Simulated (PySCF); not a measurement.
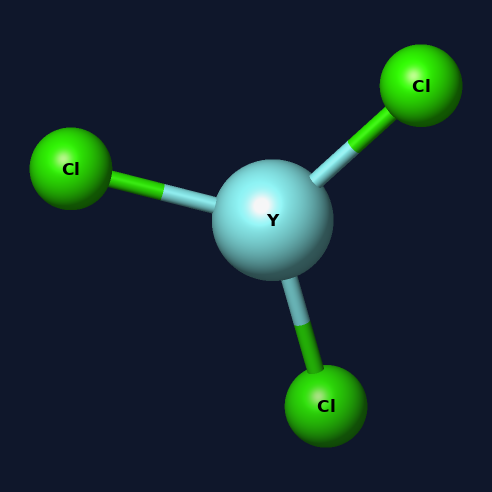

The picture shows a molecular structure as a ball-and-stick model.

Charge 0, singlet. The computed structure is the end point of a B3LYP/def2-SVP with core potentials optimisation.

**Give the formula.**

YCl₃, 4 atoms: 1 yttrium and 3 chlorine.

**How many atoms are distinct by symmetry?**

2: 1 Y, 3 Cl.

More results for the same structure follow; atom numbers are the same in all pictures, views and colours differ.

Shape

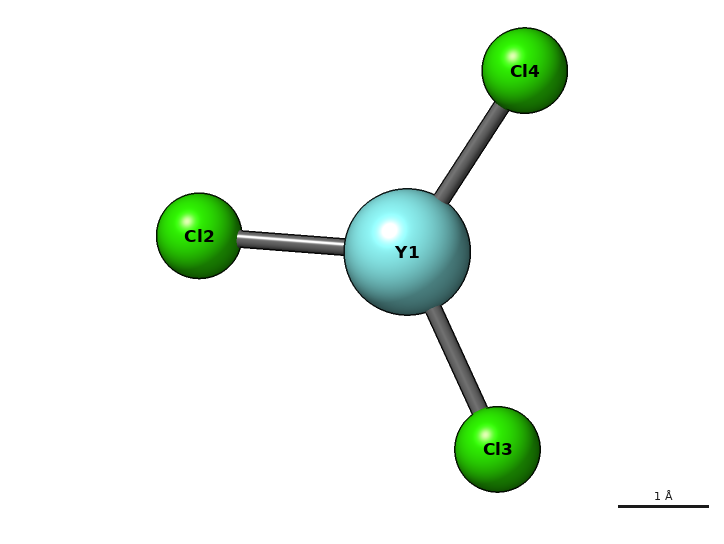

Atoms carry their numbers in the input.

**Describe the coordination of atom 1.**

Y1 has 3 neighbours (Cl2 at 2.45, Cl3 at 2.45, Cl4 at 2.45 Å); the arrangement is trigonal planar.

Electronic properties

Level of theory: RKS-based B3LYP, Y def2-SVP with ECP28, Cl def2-SVP; scalar-relativistic core potentials; density fitting (PySCF 2.14.0).

What does the calculation give?

- HOMO energy (Kohn–Sham orbital): −8.67 eV
- LUMO energy (Kohn–Sham orbital): −3.25 eV
- HOMO–LUMO gap: 5.41 eV
- mean static polarisability: 61.4 bohr³
- harmonic zero-point energy: 7.9 kJ/mol

Vibrations

Harmonic vibrations computed with RKS-based B3LYP, Y def2-SVP with ECP28, Cl def2-SVP; scalar-relativistic core potentials; density fitting (PySCF 2.14.0) at a stationary point of the same level.

**List the wavenumbers.**

6 modes: 41, 84, 84, 333, 392, 392 cm⁻¹.

Charges

The questions are on Mulliken charges. Properties computed with RKS-based B3LYP, Y def2-SVP with ECP28, Cl def2-SVP; scalar-relativistic core potentials; density fitting (PySCF 2.14.0).

List the Mulliken charges.

```csv
atom,value (e)
Y1,0.80
Cl2,−0.27
Cl3,−0.27
Cl4,−0.27
```

Mulliken values depend strongly on the basis set and can even reverse the polarity of a bond. The search tried a few shapes and spins; others may lie lower.

Cost: the PySCF run behind this (4 atoms in its input) took 17 s on 4 threads (processor not recorded).
